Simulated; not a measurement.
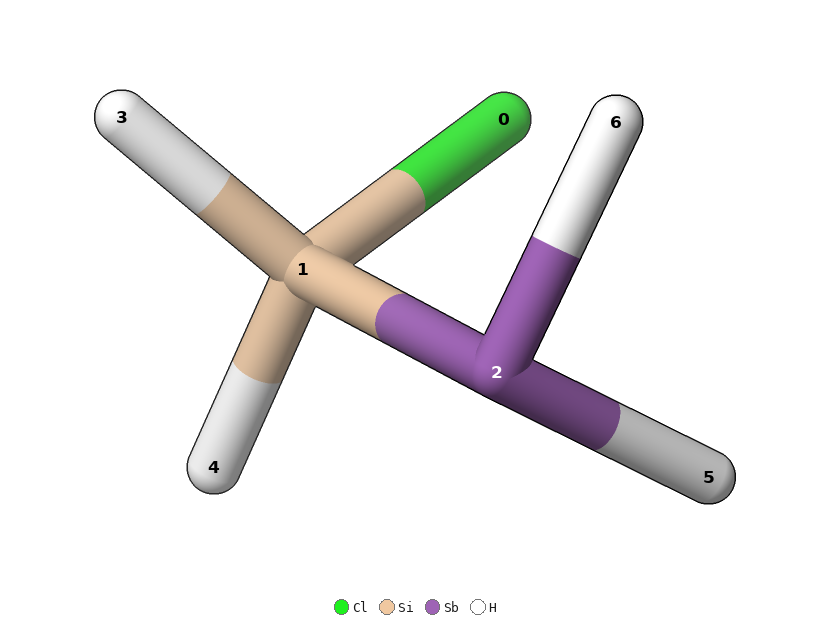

Starting geometry of the run. Atoms are numbered from 0, in the order of the input.

The calculation was set up as follows.

```yaml
crystal:
  periodic: [false, false, false]
  atoms:
    - {symbol: Cl, position_ang: [-1.837848, -1.155113, 0.463891]}
    - {symbol: Si, position_ang: [-0.557462, -0.091915, -0.750179]}
    - {symbol: Sb, position_ang: [1.568304, 0.692542, 0.459846]}
    - {symbol: H, position_ang: [-0.190163, -0.970339, -1.889008]}
    - {symbol: H, position_ang: [-1.303556, 1.083764, -1.264591]}
    - {symbol: H, position_ang: [0.628446, 1.228357, 1.779835]}
    - {symbol: H, position_ang: [1.753480, -0.855295, 1.154607]}
basis:
  gaussian: {orbitals: def2-SVP}
magnetization: {spin_polarized: true, initial_magnetization: 0}
hamiltonian: {xc: {name: BLYP}}
md: {timestep: 2 fs, n_steps: 50, ensemble: nvt_langevin, temperature: 1500, initial_velocities: maxwell_boltzmann, friction: 0.01, seed: 408}
```

It was started with:

```sh
dft run in.yaml --threads 2 --pin off --events-out ev --progress --plain --max-ram 4352MiB
```

Output (its end):

```
mean field -26994.67229287 eV, -992.0359091168 hartree, gradient 1.7e-5 eV, S^2 0.000000; 1 other end points of the search recorded, 0 dependent functions left out
the calculation of the forces begins
reference -26994.67264376 eV, -992.0359220121 hartree; 29, 29 occupied and 53, 53 virtual orbitals, 939 factors
md step    50: t =   100.00 fs  T =  1339.7 K  F+E_penalty+E_count = -26994.67229287 eV  E_kin = 1.212213 eV  (31 SCF iters)
Total energy: -26994.67264376 eV, -992.0359220121 hartree
Atom 0 at    -1.329842    -2.155181     0.491772 Å, force     0.150217     0.612921    -0.325120 eV/Å
Atom 1 at    -0.591548    -0.442951    -0.549245 Å, force     1.869794    -0.487772    -1.152919 eV/Å
Atom 2 at     1.633001     0.794291     0.587187 Å, force    -1.845919     0.050853     1.927672 eV/Å
Atom 3 at     0.099990    -0.830489    -1.928026 Å, force    -0.223913    -0.341388     1.097740 eV/Å
Atom 4 at    -1.577690     0.350507    -1.277241 Å, force    -1.053938     0.595697     0.413628 eV/Å
Atom 5 at     0.953876     2.420565     0.615844 Å, force     0.087268    -0.162556    -0.388867 eV/Å
Atom 6 at     0.727241     0.809789     2.371497 Å, force     1.016491    -0.267754    -1.572136 eV/Å
Dipole moment:     0.222853     0.213236    -0.089609 e Å
```

The run converged.

Run time: the run behind this (7 atoms in its input) took 1.8 min on 2 threads of Arm Neoverse V1. The host was shared, so the time is rough. The program was a development build.
